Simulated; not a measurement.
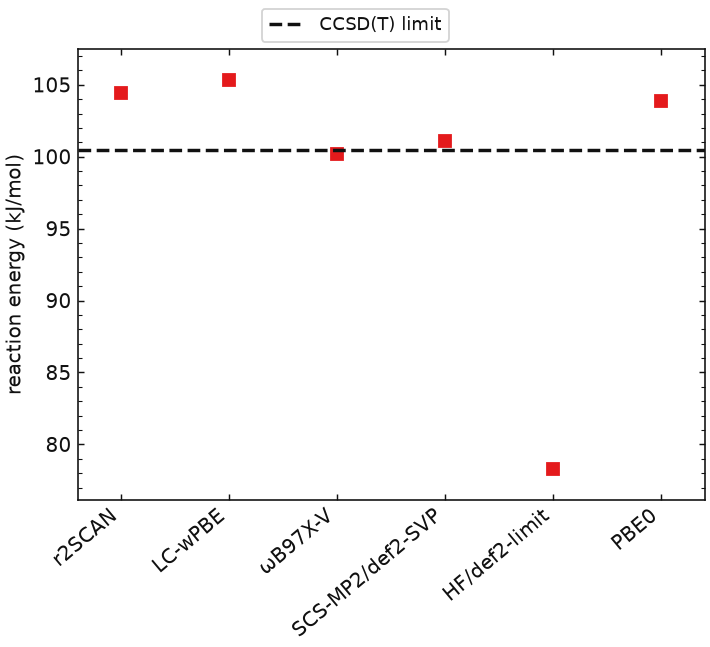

Electronic reaction energy of CH₆BClSi (B[SiH2]CCl) + SiH₄TeO (O[SiH2][TeH]) → BSi₂H₇O (B[SiH2][SiH2]O) + CH₃ClTe (ClC[TeH]) (SMILES in brackets) at several levels (functionals in def2-TZVPP unless a basis is named), isolated molecules at PBE0-D4 triple-zeta geometries, minima by their frequencies, no zero-point or thermal terms. The line is frozen-core CCSD(T) at the basis limit (MP2 extrapolated from triple and quadruple zeta, plus CCSD(T) less MP2 in a smaller set). No dispersion term is added to r2SCAN, LC-wPBE and PBE0. The distance of SCS-MP2/def2-SVP to the limit includes basis error. Core potentials past Kr.

**Which level comes closest to the line (CCSD(T) limit), and which misses most?**

Closest ωB97X-V (100.2 kJ/mol), against 100.5 kJ/mol; farthest HF/def2-limit (78.3 kJ/mol).

**What range do the values span, the line included?**

From 78.3 kJ/mol (HF/def2-limit) to 105.3 kJ/mol (LC-wPBE).

Note: outer-core shells are correlated without core-valence functions, which makes the correlated values less sure; spin-orbit coupling is left out, and with Te it can shift these values; one conformer of each flexible molecule.
